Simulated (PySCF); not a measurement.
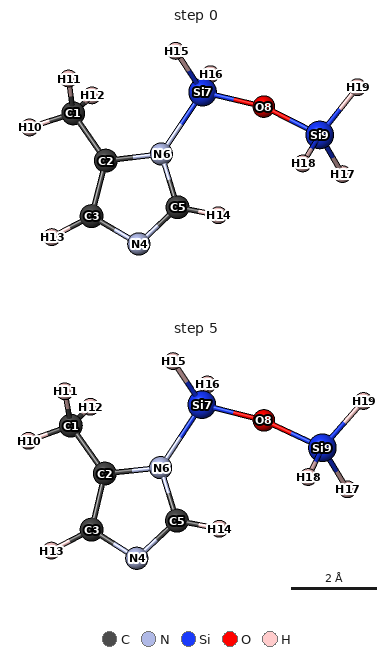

The structure of C$_{4}$H$_{10}$N$_{2}$OSi$_{2}$ before (top) and after (bottom) a relaxation, at one scale.

Style: ball-and-stick. Shown at a tilt.

The start comes from GFN2-xTB. Its atoms were then displaced at random by about 0.01 Å.

Theory: PBE0-D3(BJ)/def2-SVP geometry optimisation, gas phase (PySCF). 

Summarise the run.

H19 moves most after the best rigid fit: 0.15 Å. By element the largest moves are H 0.15 Å, Si 0.06 Å, C 0.06 Å, N 0.06 Å, O 0.02 Å. Near-neighbour distances that change, for instance: N4–C5 1.260 → 1.303 Å, O8–Si9 1.618 → 1.656 Å, C5–H14 1.056 → 1.090 Å, C1–C2 1.453 → 1.487 Å. Among the angles between lasting bonds that change: H15–Si7–H16 115.7° → 110.4°, O8–Si9–H19 104.0° → 108.8°, H18–Si9–H19 113.5° → 109.8°. Over 5 geometry steps the energy falls by 7.47 kcal/mol.

Timing: the PBE0-D3(BJ)/def2-SVP geometry optimisation behind this (19 atoms in its input) needed 2 min of wall time on one thread of Arm Neoverse V1, with a peak memory of 0.95 GiB. The host was shared with other jobs, which can slow a run.
